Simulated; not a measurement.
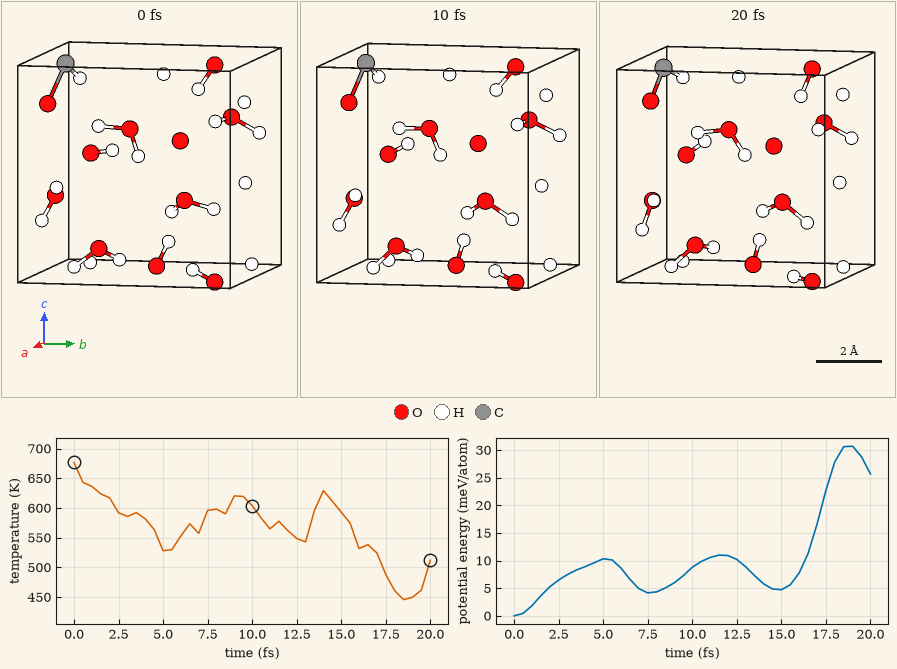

First-principles dynamics of a periodic cell with 8 H2O + 1 CH3OH at 0.953 g/cm³, 20 fs long. It starts from the last geometry of an earlier run, with fresh velocities. Frames and the history of the run. The picture is a ball-and-stick view of the simulation cell, seen slightly off an axis.

Computed with DFT r2SCAN, scalar-relativistic, plane waves, PAW. Set-up: plane-wave cutoff 500 eV; k-point mesh 1 × 1 × 1; Fermi-Dirac smearing 0.02 eV; low-accuracy preset; Langevin thermostat and barostat (NPT); set temperature 700 K; time step 0.5 fs; H given the mass 2.014 u; friction 0.02 per fs; target pressure 10 GPa.

Q: What do the frames and curves show?

A: The mean temperature in the second half is 543 K (standard deviation 54 K). The potential energy is still drifting at the end, so the run hasn't reached equilibrium. The pressure hasn't settled at its target of 10.0 GPa. The potential energy in the second half lies on average 14.3 meV per atom above the first frame. The mean pressure there is 0.7 GPa. The volume ends −6.1 % from the start. In the second half of the run the atoms are, in the root-mean-square, this far from where they began (common drift taken out): H 0.29 Å, O 0.13 Å, C 0.03 Å. The heavy atoms stay within a fraction of a molecule's size of their starting places; so short a run doesn't tell a liquid from a solid.

Limits of the set-up: the program's low-accuracy preset was used; masses were changed (H 2.014 u), which shifts the vibrations; the periodic images lie only 6.7 Å apart, so the values are limited by the cell's size.

The run took 11 min on 1 thread of Arm Neoverse V1, on a shared host, peak memory 0.68 GiB.
